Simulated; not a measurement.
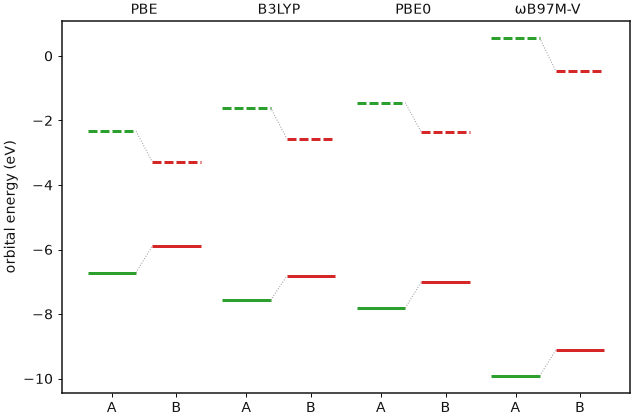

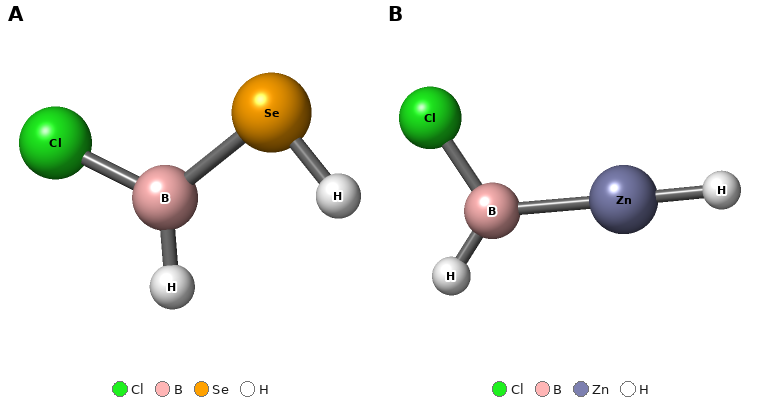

One change: A, BH₂SeCl (SMILES ClB[SeH]), becomes B, ZnBH₂Cl (SMILES Cl[BH][ZnH]). SeH on B is replaced by ZnH. HOMO (solid) and LUMO (dashed) computed in def2-TZVPP at PBE0-D4/def2-TZVP geometries, both minima by their frequencies, gas phase. Empty levels above zero depend strongly on the basis.

**What does the change do to HOMO and LUMO?**

PBE: the HOMO rises by 0.83 eV, the LUMO falls by 0.94 eV, and the separation goes from 4.38 to 2.62 eV. B3LYP: the HOMO rises by 0.74 eV, the LUMO falls by 0.95 eV, and the separation goes from 5.96 to 4.27 eV. PBE0: the HOMO rises by 0.81 eV, the LUMO falls by 0.92 eV, and the separation goes from 6.37 to 4.64 eV. ωB97M-V: the HOMO rises by 0.80 eV, the LUMO falls by 1.03 eV, and the separation goes from 10.47 to 8.64 eV.

**Do the functionals agree on the effect?**

They agree on the direction for both levels; the HOMO shift lies between 0.74 and 0.83 eV and the LUMO shift between −1.03 and −0.92 eV, while the separations themselves differ by up to 6.1 eV between functionals.
